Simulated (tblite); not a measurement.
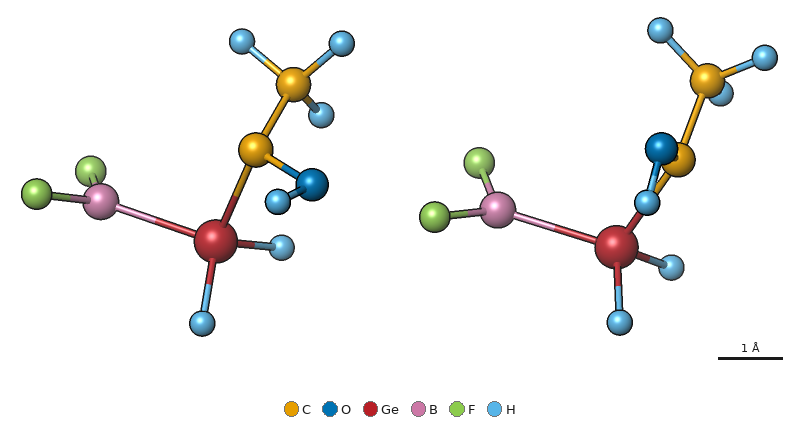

Two geometries of C2H6BF2GeO (multiplicity 2), drawn at one scale. One is the start of a relaxation, the other its converged end. Style: ball-and-stick. Shown from a free direction.

Level of theory: GFN2-xTB geometry optimisation, gas phase (tblite 0.8.0). 

Q: Which of the two is the end point?

A: The right one is the relaxed one. After 111 geometry steps the energy has fallen by 32.9 kcal/mol. The O atom moves most after the best rigid fit: 0.98 Å. Largest moves by element: O 0.98 Å, H 0.52 Å, C 0.48 Å, F 0.45 Å, B 0.17 Å, Ge 0.14 Å. Among the contacts that change: B–F 1.447 → 1.321 Å, Ge–H 1.539 → 1.497 Å, C–H 1.121 → 1.091 Å, H–O 0.995 → 0.966 Å. Among the angles between lasting bonds that change: C–C–Ge 106.0° → 121.5°, O–C–Ge 107.3° → 119.0°, F–B–F 124.0° → 113.6°. Among other motions, groups turn about B–Ge by about 20°.

Run time: the GFN2-xTB geometry optimisation behind this (13 atoms in its input) took 0.5 s of wall time on one thread of Arm Neoverse V2, with a peak memory of 0.18 GiB. The host was shared, so the time is rough.
